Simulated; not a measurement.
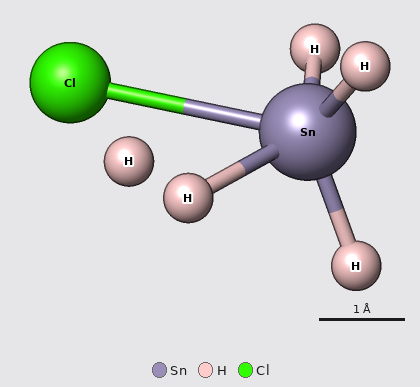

The starting structure (ball-and-stick view, seen at a tilt). Sticks mark near contacts.

## SnH5Cl: molecular dynamics (part 1 of 5)

- system: SnH5Cl
- method: RKS PBE-D4/def2-mTZVP

It belongs to a series of runs on one base structure; here: dynamics from the highest image of the converged band.

### Output
```
Engine: dft, x86_64-unknown-linux-gnu
Functional definition: PBE
  parameter kappa = 0.804
  parameter beta = 0.06672455060314922
  exchange = pbe_x(kappa = kappa, mu = beta*pi^2/3)
  correlation = pbe_c(beta = beta)
826 factors; their error is unknown
mean field evaluation 1: about -18426.7657 eV, gradient 2.1e1 eV
mean field evaluation 2: about -18424.4803 eV, gradient 3.6e1 eV
mean field evaluation 4: about -18428.0170 eV, gradient 2.5e0 eV
mean field evaluation 8: about -18428.0193 eV, gradient 2.3e-2 eV
mean field -18428.01930691 eV, -677.2172185687 hartree, gradient 5.8e-5 eV, S^2 0.000000; 0 other end points of the search recorded, 0 dependent functions left out
the calculation of the forces begins
reference -18428.01935582 eV, -677.2172203661 hartree; 22, 22 occupied and 51, 51 virtual orbitals, 826 factors
md step     0: t =     0.00 fs  T =   300.0 K  F+E_penalty+E_count = -18428.13919636 eV  E_kin = 0.193890 eV  conserved = -18427.94530637 eV  (23 SCF iters)
these checks for a lower state are left out or cut short: starts, cluster_reference, orbital_swaps, neighbouring_geometries, increment
826 factors; their error is unknown
mean field evaluation 16: about -18428.0327 eV, gradient 1.4e-3 eV
mean field -18428.01751599 eV, -677.2171527537 hartree, gradient 1.2e-5 eV, S^2 0.000000; 0 other end points of the search recorded, 0 dependent functions left out
the calculation of the forces begins
reference -18428.01756488 eV, -677.2171545503 hartree; 22, 22 occupied and 51, 51 virtual orbitals, 826 factors
md step     1: t =     0.50 fs  T =   297.2 K  F+E_penalty+E_count = -18428.13737742 eV  E_kin = 0.192082 eV  conserved = -18427.94529535 eV  (27 SCF iters)
[... from here on the SCF iterations and repeated set-up lines of each step are left out, up to the last step ...]
md step     2: t =     1.00 fs  T =   288.6 K  F+E_penalty+E_count = -18428.13179044 eV  E_kin = 0.186530 eV  conserved = -18427.94526093 eV  (28 SCF iters)
md step     3: t =     1.50 fs  T =   275.1 K  F+E_penalty+E_count = -18428.12298071 eV  E_kin = 0.177774 eV  conserved = -18427.94520666 eV  (27 SCF iters)
md step     4: t =     2.00 fs  T =   257.9 K  F+E_penalty+E_count = -18428.11180542 eV  E_kin = 0.166667 eV  conserved = -18427.94513878 eV  (27 SCF iters)
md step     5: t =     2.50 fs  T =   238.7 K  F+E_penalty+E_count = -18428.09933446 eV  E_kin = 0.154269 eV  conserved = -18427.94506579 eV  (27 SCF iters)
md step     6: t =     3.00 fs  T =   219.3 K  F+E_penalty+E_count = -18428.08671808 eV  E_kin = 0.141721 eV  conserved = -18427.94499695 eV  (27 SCF iters)
md step     7: t =     3.50 fs  T =   201.3 K  F+E_penalty+E_count = -18428.07504058 eV  E_kin = 0.130100 eV  conserved = -18427.94494096 eV  (28 SCF iters)
md step     8: t =     4.00 fs  T =   186.1 K  F+E_penalty+E_count = -18428.06518275 eV  E_kin = 0.120278 eV  conserved = -18427.94490491 eV  (28 SCF iters)
md step     9: t =     4.50 fs  T =   174.6 K  F+E_penalty+E_count = -18428.05771553 eV  E_kin = 0.112823 eV  conserved = -18427.94489205 eV  (21 SCF iters)
md step    10: t =     5.00 fs  T =   167.0 K  F+E_penalty+E_count = -18428.05284640 eV  E_kin = 0.107944 eV  conserved = -18427.94490199 eV  (21 SCF iters)
md step    11: t =     5.50 fs  T =   163.2 K  F+E_penalty+E_count = -18428.05042419 eV  E_kin = 0.105493 eV  conserved = -18427.94493083 eV  (27 SCF iters)
md step    12: t =     6.00 fs  T =   162.5 K  F+E_penalty+E_count = -18428.04999833 eV  E_kin = 0.105026 eV  conserved = -18427.94497225 eV  (27 SCF iters)
md step    13: t =     6.50 fs  T =   163.9 K  F+E_penalty+E_count = -18428.05091687 eV  E_kin = 0.105898 eV  conserved = -18427.94501902 eV  (27 SCF iters)
md step    14: t =     7.00 fs  T =   166.1 K  F+E_penalty+E_count = -18428.05244106 eV  E_kin = 0.107377 eV  conserved = -18427.94506377 eV  (27 SCF iters)
md step    15: t =     7.50 fs  T =   168.3 K  F+E_penalty+E_count = -18428.05385818 eV  E_kin = 0.108757 eV  conserved = -18427.94510091 eV  (27 SCF iters)
md step    16: t =     8.00 fs  T =   169.3 K  F+E_penalty+E_count = -18428.05457384 eV  E_kin = 0.109448 eV  conserved = -18427.94512621 eV  (27 SCF iters)
md step    17: t =     8.50 fs  T =   168.7 K  F+E_penalty+E_count = -18428.05417941 eV  E_kin = 0.109042 eV  conserved = -18427.94513751 eV  (25 SCF iters)
md step    18: t =     9.00 fs  T =   166.1 K  F+E_penalty+E_count = -18428.05249033 eV  E_kin = 0.107356 eV  conserved = -18427.94513396 eV  (27 SCF iters)
md step    19: t =     9.50 fs  T =   161.6 K  F+E_penalty+E_count = -18428.04956036 eV  E_kin = 0.104444 eV  conserved = -18427.94511617 eV  (27 SCF iters)
md step    20: t =    10.00 fs  T =   155.6 K  F+E_penalty+E_count = -18428.04567383 eV  E_kin = 0.100588 eV  conserved = -18427.94508569 eV  (27 SCF iters)
md step    21: t =    10.50 fs  T =   149.0 K  F+E_penalty+E_count = -18428.04132014 eV  E_kin = 0.096275 eV  conserved = -18427.94504505 eV  (27 SCF iters)
md step    22: t =    11.00 fs  T =   142.6 K  F+E_penalty+E_count = -18428.03715139 eV  E_kin = 0.092154 eV  conserved = -18427.94499788 eV  (27 SCF iters)
md step    23: t =    11.50 fs  T =   137.7 K  F+E_penalty+E_count = -18428.03392331 eV  E_kin = 0.088975 eV  conserved = -18427.94494853 eV  (27 SCF iters)
md step    24: t =    12.00 fs  T =   135.4 K  F+E_penalty+E_count = -18428.03242215 eV  E_kin = 0.087520 eV  conserved = -18427.94490260 eV  (27 SCF iters)
md step    25: t =    12.50 fs  T =   137.0 K  F+E_penalty+E_count = -18428.03337874 eV  E_kin = 0.088513 eV  conserved = -18427.94486548 eV  (27 SCF iters)
md step    26: t =    13.00 fs  T =   143.2 K  F+E_penalty+E_count = -18428.03738123 eV  E_kin = 0.092539 eV  conserved = -18427.94484231 eV  (27 SCF iters)
md step    27: t =    13.50 fs  T =   154.7 K  F+E_penalty+E_count = -18428.04479546 eV  E_kin = 0.099959 eV  conserved = -18427.94483683 eV  (27 SCF iters)
md step    28: t =    14.00 fs  T =   171.5 K  F+E_penalty+E_count = -18428.05570810 eV  E_kin = 0.110858 eV  conserved = -18427.94485054 eV  (27 SCF iters)
md step    29: t =    14.50 fs  T =   193.4 K  F+E_penalty+E_count = -18428.06990483 eV  E_kin = 0.125022 eV  conserved = -18427.94488240 eV  (27 SCF iters)
md step    30: t =    15.00 fs  T =   219.7 K  F+E_penalty+E_count = -18428.08688970 eV  E_kin = 0.141961 eV  conserved = -18427.94492860 eV  (27 SCF iters)
md step    31: t =    15.50 fs  T =   249.0 K  F+E_penalty+E_count = -18428.10594404 eV  E_kin = 0.160960 eV  conserved = -18427.94498434 eV  (27 SCF iters)
md step    32: t =    16.00 fs  T =   280.3 K  F+E_penalty+E_count = -18428.12620688 eV  E_kin = 0.181162 eV  conserved = -18427.94504513 eV  (27 SCF iters)
md step    33: t =    16.50 fs  T =   312.0 K  F+E_penalty+E_count = -18428.14675603 eV  E_kin = 0.201649 eV  conserved = -18427.94510693 eV  (27 SCF iters)
md step    34: t =    17.00 fs  T =   342.8 K  F+E_penalty+E_count = -18428.16668610 eV  E_kin = 0.221522 eV  conserved = -18427.94516432 eV  (27 SCF iters)
md step    35: t =    17.50 fs  T =   371.4 K  F+E_penalty+E_count = -18428.18520942 eV  E_kin = 0.240004 eV  conserved = -18427.94520565 eV  (27 SCF iters, 3 dispersion substeps)
md step    36: t =    18.00 fs  T =   397.0 K  F+E_penalty+E_count = -18428.20181282 eV  E_kin = 0.256594 eV  conserved = -18427.94521857 eV  (26 SCF iters, 3 dispersion substeps)
md step    37: t =    18.50 fs  T =   419.7 K  F+E_penalty+E_count = -18428.21646925 eV  E_kin = 0.271280 eV  conserved = -18427.94518911 eV  (27 SCF iters, 3 dispersion substeps)
md step    38: t =    19.00 fs  T =   440.6 K  F+E_penalty+E_count = -18428.22984429 eV  E_kin = 0.284735 eV  conserved = -18427.94510883 eV  (27 SCF iters, 3 dispersion substeps)
md step    39: t =    19.50 fs  T =   461.7 K  F+E_penalty+E_count = -18428.24339688 eV  E_kin = 0.298412 eV  conserved = -18427.94498483 eV  (27 SCF iters, 3 dispersion substeps)
md step    40: t =    20.00 fs  T =   486.4 K  F+E_penalty+E_count = -18428.25922762 eV  E_kin = 0.314379 eV  conserved = -18427.94484816 eV  (27 SCF iters, 3 dispersion substeps)
md step    41: t =    20.50 fs  T =   518.1 K  F+E_penalty+E_count = -18428.27957206 eV  E_kin = 0.334823 eV  conserved = -18427.94474856 eV  (27 SCF iters, 3 dispersion substeps)
md step    42: t =    21.00 fs  T =   559.0 K  F+E_penalty+E_count = -18428.30603886 eV  E_kin = 0.361309 eV  conserved = -18427.94472992 eV  (27 SCF iters, 3 dispersion substeps)
md step    43: t =    21.50 fs  T =   609.9 K  F+E_penalty+E_count = -18428.33895772 eV  E_kin = 0.394156 eV  conserved = -18427.94480147 eV  (27 SCF iters, 3 dispersion substeps)
md step    44: t =    22.00 fs  T =   668.9 K  F+E_penalty+E_count = -18428.37725490 eV  E_kin = 0.432326 eV  conserved = -18427.94492940 eV  (27 SCF iters, 3 dispersion substeps)
md step    45: t =    22.50 fs  T =   733.3 K  F+E_penalty+E_count = -18428.41897260 eV  E_kin = 0.473915 eV  conserved = -18427.94505784 eV  (27 SCF iters, 3 dispersion substeps)
md step    46: t =    23.00 fs  T =   799.9 K  F+E_penalty+E_count = -18428.46211929 eV  E_kin = 0.516976 eV  conserved = -18427.94514305 eV  (27 SCF iters, 3 dispersion substeps)
md step    47: t =    23.50 fs  T =   866.8 K  F+E_penalty+E_count = -18428.50535784 eV  E_kin = 0.560187 eV  conserved = -18427.94517061 eV  (26 SCF iters, 3 dispersion substeps)
md step    48: t =    24.00 fs  T =   933.1 K  F+E_penalty+E_count = -18428.54823508 eV  E_kin = 0.603079 eV  conserved = -18427.94515561 eV  (27 SCF iters, 3 dispersion substeps)
md step    49: t =    24.50 fs  T =   999.3 K  F+E_penalty+E_count = -18428.59095394 eV  E_kin = 0.645826 eV  conserved = -18427.94512824 eV  (26 SCF iters, 3 dispersion substeps)
md step    50: t =    25.00 fs  T =  1065.7 K  F+E_penalty+E_count = -18428.63390371 eV  E_kin = 0.688783 eV  conserved = -18427.94512025 eV  (26 SCF iters, 3 dispersion substeps)
md step    51: t =    25.50 fs  T =  1132.6 K  F+E_penalty+E_count = -18428.67718195 eV  E_kin = 0.732026 eV  conserved = -18427.94515592 eV  (27 SCF iters, 3 dispersion substeps)
md step    52: t =    26.00 fs  T =  1199.1 K  F+E_penalty+E_count = -18428.72024614 eV  E_kin = 0.775000 eV  conserved = -18427.94524574 eV  (26 SCF iters, 3 dispersion substeps)
md step    53: t =    26.50 fs  T =  1263.2 K  F+E_penalty+E_count = -18428.76176882 eV  E_kin = 0.816392 eV  conserved = -18427.94537719 eV  (26 SCF iters, 3 dispersion substeps)
md step    54: t =    27.00 fs  T =  1321.9 K  F+E_penalty+E_count = -18428.79983721 eV  E_kin = 0.854332 eV  conserved = -18427.94550504 eV  (26 SCF iters, 3 dispersion substeps)
md step    55: t =    27.50 fs  T =  1372.6 K  F+E_penalty+E_count = -18428.83265929 eV  E_kin = 0.887102 eV  conserved = -18427.94555680 eV  (26 SCF iters, 3 dispersion substeps)
md step    56: t =    28.00 fs  T =  1414.5 K  F+E_penalty+E_count = -18428.85967074 eV  E_kin = 0.914202 eV  conserved = -18427.94546876 eV  (26 SCF iters, 3 dispersion substeps)
md step    57: t =    28.50 fs  T =  1450.1 K  F+E_penalty+E_count = -18428.88244628 eV  E_kin = 0.937199 eV  conserved = -18427.94524745 eV  (27 SCF iters, 3 dispersion substeps)
md step    58: t =    29.00 fs  T =  1484.6 K  F+E_penalty+E_count = -18428.90450478 eV  E_kin = 0.959501 eV  conserved = -18427.94500371 eV  (27 SCF iters, 3 dispersion substeps)
md step    59: t =    29.50 fs  T =  1523.6 K  F+E_penalty+E_count = -18428.92958533 eV  E_kin = 0.984693 eV  conserved = -18427.94489215 eV  (27 SCF iters, 3 dispersion substeps)
md step    60: t =    30.00 fs  T =  1569.5 K  F+E_penalty+E_count = -18428.95935749 eV  E_kin = 1.014379 eV  conserved = -18427.94497861 eV  (27 SCF iters, 3 dispersion substeps)
md step    61: t =    30.50 fs  T =  1620.5 K  F+E_penalty+E_count = -18428.99247789 eV  E_kin = 1.047302 eV  conserved = -18427.94517580 eV  (27 SCF iters, 3 dispersion substeps)
md step    62: t =    31.00 fs  T =  1671.9 K  F+E_penalty+E_count = -18429.02587945 eV  E_kin = 1.080550 eV  conserved = -18427.94532969 eV  (27 SCF iters, 3 dispersion substeps)
md step    63: t =    31.50 fs  T =  1720.1 K  F+E_penalty+E_count = -18429.05707741 eV  E_kin = 1.111728 eV  conserved = -18427.94534953 eV  (27 SCF iters, 3 dispersion substeps)
md step    64: t =    32.00 fs  T =  1764.4 K  F+E_penalty+E_count = -18429.08559874 eV  E_kin = 1.140348 eV  conserved = -18427.94525116 eV  (27 SCF iters, 3 dispersion substeps)
md step    65: t =    32.50 fs  T =  1806.7 K  F+E_penalty+E_count = -18429.11280897 eV  E_kin = 1.167695 eV  conserved = -18427.94511429 eV  (27 SCF iters, 3 dispersion substeps)
md step    66: t =    33.00 fs  T =  1850.1 K  F+E_penalty+E_count = -18429.14071640 eV  E_kin = 1.195695 eV  conserved = -18427.94502166 eV  (27 SCF iters, 3 dispersion substeps)
md step    67: t =    33.50 fs  T =  1896.4 K  F+E_penalty+E_count = -18429.17068213 eV  E_kin = 1.225657 eV  conserved = -18427.94502508 eV  (27 SCF iters, 3 dispersion substeps)
md step    68: t =    34.00 fs  T =  1945.6 K  F+E_penalty+E_count = -18429.20260325 eV  E_kin = 1.257467 eV  conserved = -18427.94513662 eV  (27 SCF iters, 3 dispersion substeps)
md step    69: t =    34.50 fs  T =  1995.0 K  F+E_penalty+E_count = -18429.23472507 eV  E_kin = 1.289399 eV  conserved = -18427.94532578 eV  (27 SCF iters, 3 dispersion substeps)
md step    70: t =    35.00 fs  T =  2040.2 K  F+E_penalty+E_count = -18429.26412582 eV  E_kin = 1.318608 eV  conserved = -18427.94551761 eV  (27 SCF iters, 3 dispersion substeps)
md step    71: t =    35.50 fs  T =  2076.9 K  F+E_penalty+E_count = -18429.28790397 eV  E_kin = 1.342296 eV  conserved = -18427.94560778 eV  (26 SCF iters, 3 dispersion substeps)
md step    72: t =    36.00 fs  T =  2103.2 K  F+E_penalty+E_count = -18429.30479763 eV  E_kin = 1.359284 eV  conserved = -18427.94551378 eV  (27 SCF iters, 3 dispersion substeps)
md step    73: t =    36.50 fs  T =  2121.5 K  F+E_penalty+E_count = -18429.31639043 eV  E_kin = 1.371138 eV  conserved = -18427.94525272 eV  (27 SCF iters, 3 dispersion substeps)
md step    74: t =    37.00 fs  T =  2138.0 K  F+E_penalty+E_count = -18429.32675310 eV  E_kin = 1.381780 eV  conserved = -18427.94497345 eV  (27 SCF iters, 3 dispersion substeps)
md step    75: t =    37.50 fs  T =  2158.9 K  F+E_penalty+E_count = -18429.34015736 eV  E_kin = 1.395296 eV  conserved = -18427.94486106 eV  (27 SCF iters, 3 dispersion substeps)
md step    76: t =    38.00 fs  T =  2186.9 K  F+E_penalty+E_count = -18429.35833651 eV  E_kin = 1.413367 eV  conserved = -18427.94496998 eV  (25 SCF iters, 3 dispersion substeps)
md step    77: t =    38.50 fs  T =  2219.6 K  F+E_penalty+E_count = -18429.37968967 eV  E_kin = 1.434516 eV  conserved = -18427.94517354 eV  (28 SCF iters, 3 dispersion substeps)
md step    78: t =    39.00 fs  T =  2252.6 K  F+E_penalty+E_count = -18429.40112638 eV  E_kin = 1.455830 eV  conserved = -18427.94529629 eV  (27 SCF iters, 3 dispersion substeps)
md step    79: t =    39.50 fs  T =  2282.9 K  F+E_penalty+E_count = -18429.42069233 eV  E_kin = 1.475430 eV  conserved = -18427.94526187 eV  (28 SCF iters, 3 dispersion substeps)
md step    80: t =    40.00 fs  T =  2311.1 K  F+E_penalty+E_count = -18429.43880154 eV  E_kin = 1.493685 eV  conserved = -18427.94511613 eV  (27 SCF iters, 3 dispersion substeps)
md step    81: t =    40.50 fs  T =  2340.5 K  F+E_penalty+E_count = -18429.45761590 eV  E_kin = 1.512656 eV  conserved = -18427.94495995 eV  (28 SCF iters, 3 dispersion substeps)
md step    82: t =    41.00 fs  T =  2374.5 K  F+E_penalty+E_count = -18429.47951101 eV  E_kin = 1.534630 eV  conserved = -18427.94488128 eV  (27 SCF iters, 3 dispersion substeps)
md step    83: t =    41.50 fs  T =  2414.9 K  F+E_penalty+E_count = -18429.50568620 eV  E_kin = 1.560761 eV  conserved = -18427.94492474 eV  (27 SCF iters, 3 dispersion substeps)
md step    84: t =    42.00 fs  T =  2460.7 K  F+E_penalty+E_count = -18429.53544385 eV  E_kin = 1.590357 eV  conserved = -18427.94508672 eV  (27 SCF iters, 3 dispersion substeps)
md step    85: t =    42.50 fs  T =  2508.0 K  F+E_penalty+E_count = -18429.56624445 eV  E_kin = 1.620929 eV  conserved = -18427.94531515 eV  (27 SCF iters, 3 dispersion substeps)
md step    86: t =    43.00 fs  T =  2551.5 K  F+E_penalty+E_count = -18429.59454044 eV  E_kin = 1.649026 eV  conserved = -18427.94551493 eV  (28 SCF iters, 3 dispersion substeps)
md step    87: t =    43.50 fs  T =  2586.6 K  F+E_penalty+E_count = -18429.61728629 eV  E_kin = 1.671709 eV  conserved = -18427.94557704 eV  (27 SCF iters, 3 dispersion substeps)
md step    88: t =    44.00 fs  T =  2612.0 K  F+E_penalty+E_count = -18429.63361118 eV  E_kin = 1.688166 eV  conserved = -18427.94544566 eV  (27 SCF iters, 3 dispersion substeps)
md step    89: t =    44.50 fs  T =  2631.0 K  F+E_penalty+E_count = -18429.64558925 eV  E_kin = 1.700397 eV  conserved = -18427.94519205 eV  (27 SCF iters, 3 dispersion substeps)
md step    90: t =    45.00 fs  T =  2649.0 K  F+E_penalty+E_count = -18429.65707642 eV  E_kin = 1.712076 eV  conserved = -18427.94500053 eV  (27 SCF iters, 3 dispersion substeps)
md step    91: t =    45.50 fs  T =  2670.5 K  F+E_penalty+E_count = -18429.67094001 eV  E_kin = 1.725919 eV  conserved = -18427.94502106 eV  (27 SCF iters, 3 dispersion substeps)
md step    92: t =    46.00 fs  T =  2694.8 K  F+E_penalty+E_count = -18429.68686455 eV  E_kin = 1.741643 eV  conserved = -18427.94522107 eV  (27 SCF iters, 3 dispersion substeps)
md step    93: t =    46.50 fs  T =  2717.6 K  F+E_penalty+E_count = -18429.70182003 eV  E_kin = 1.756398 eV  conserved = -18427.94542195 eV  (27 SCF iters, 3 dispersion substeps)
md step    94: t =    47.00 fs  T =  2734.4 K  F+E_penalty+E_count = -18429.71269013 eV  E_kin = 1.767219 eV  conserved = -18427.94547095 eV  (28 SCF iters, 3 dispersion substeps)
md step    95: t =    47.50 fs  T =  2743.7 K  F+E_penalty+E_count = -18429.71860535 eV  E_kin = 1.773257 eV  conserved = -18427.94534840 eV  (25 SCF iters, 3 dispersion substeps)
md step    96: t =    48.00 fs  T =  2748.3 K  F+E_penalty+E_count = -18429.72133532 eV  E_kin = 1.776194 eV  conserved = -18427.94514108 eV  (27 SCF iters, 3 dispersion substeps)
md step    97: t =    48.50 fs  T =  2752.7 K  F+E_penalty+E_count = -18429.72402342 eV  E_kin = 1.779062 eV  conserved = -18427.94496162 eV  (27 SCF iters, 3 dispersion substeps)
md step    98: t =    49.00 fs  T =  2761.2 K  F+E_penalty+E_count = -18429.72944285 eV  E_kin = 1.784551 eV  conserved = -18427.94489213 eV  (27 SCF iters, 3 dispersion substeps)
md step    99: t =    49.50 fs  T =  2775.4 K  F+E_penalty+E_count = -18429.73868639 eV  E_kin = 1.793722 eV  conserved = -18427.94496418 eV  (27 SCF iters, 3 dispersion substeps)
md step   100: t =    50.00 fs  T =  2793.6 K  F+E_penalty+E_count = -18429.75065415 eV  E_kin = 1.805498 eV  conserved = -18427.94515588 eV  (28 SCF iters, 3 dispersion substeps)
md step   101: t =    50.50 fs  T =  2811.4 K  F+E_penalty+E_count = -18429.76240607 eV  E_kin = 1.817013 eV  conserved = -18427.94539324 eV  (28 SCF iters, 3 dispersion substeps)
md step   102: t =    51.00 fs  T =  2823.4 K  F+E_penalty+E_count = -18429.77034713 eV  E_kin = 1.824782 eV  conserved = -18427.94556497 eV  (28 SCF iters, 3 dispersion substeps)
md step   103: t =    51.50 fs  T =  2825.9 K  F+E_penalty+E_count = -18429.77197217 eV  E_kin = 1.826403 eV  conserved = -18427.94556934 eV  (27 SCF iters, 3 dispersion substeps)
md step   104: t =    52.00 fs  T =  2819.1 K  F+E_penalty+E_count = -18429.76737767 eV  E_kin = 1.821982 eV  conserved = -18427.94539553 eV  (28 SCF iters, 3 dispersion substeps)
md step   105: t =    52.50 fs  T =  2807.0 K  F+E_penalty+E_count = -18429.75933041 eV  E_kin = 1.814159 eV  conserved = -18427.94517141 eV  (28 SCF iters, 3 dispersion substeps)
md step   106: t =    53.00 fs  T =  2794.7 K  F+E_penalty+E_count = -18429.75128546 eV  E_kin = 1.806200 eV  conserved = -18427.94508551 eV  (28 SCF iters, 3 dispersion substeps)
md step   107: t =    53.50 fs  T =  2784.1 K  F+E_penalty+E_count = -18429.74459572 eV  E_kin = 1.799384 eV  conserved = -18427.94521192 eV  (28 SCF iters, 3 dispersion substeps)
md step   108: t =    54.00 fs  T =  2772.7 K  F+E_penalty+E_count = -18429.73743265 eV  E_kin = 1.792000 eV  conserved = -18427.94543287 eV  (27 SCF iters, 3 dispersion substeps)
md step   109: t =    54.50 fs  T =  2755.6 K  F+E_penalty+E_count = -18429.72650181 eV  E_kin = 1.780942 eV  conserved = -18427.94555952 eV  (27 SCF iters, 3 dispersion substeps)
md step   110: t =    55.00 fs  T =  2729.9 K  F+E_penalty+E_count = -18429.70985445 eV  E_kin = 1.764357 eV  conserved = -18427.94549757 eV  (27 SCF iters, 3 dispersion substeps)
md step   111: t =    55.50 fs  T =  2697.0 K  F+E_penalty+E_count = -18429.68838248 eV  E_kin = 1.743093 eV  conserved = -18427.94528947 eV  (27 SCF iters, 3 dispersion substeps)
md step   112: t =    56.00 fs  T =  2661.6 K  F+E_penalty+E_count = -18429.66526482 eV  E_kin = 1.720217 eV  conserved = -18427.94504804 eV  (27 SCF iters, 3 dispersion substeps)
md step   113: t =    56.50 fs  T =  2629.4 K  F+E_penalty+E_count = -18429.64426006 eV  E_kin = 1.699379 eV  conserved = -18427.94488078 eV  (27 SCF iters, 3 dispersion substeps)
md step   114: t =    57.00 fs  T =  2604.3 K  F+E_penalty+E_count = -18429.62801166 eV  E_kin = 1.683161 eV  conserved = -18427.94485048 eV  (26 SCF iters, 3 dispersion substeps)
```

Time and hardware: the PBE-D4/def2-mTZVP dynamics run behind this (7 atoms in its input) took 2.1 min on 2 threads of Intel Xeon Platinum 8488C (Sapphire Rapids), with a peak memory of 0.15 GiB. Command: `dft run input.yaml --threads 2 --pin off --max-ram 3072MiB --backend cpu --events-out ev --progress --plain --runs-dir out`. The host was shared, and the program was a development build.
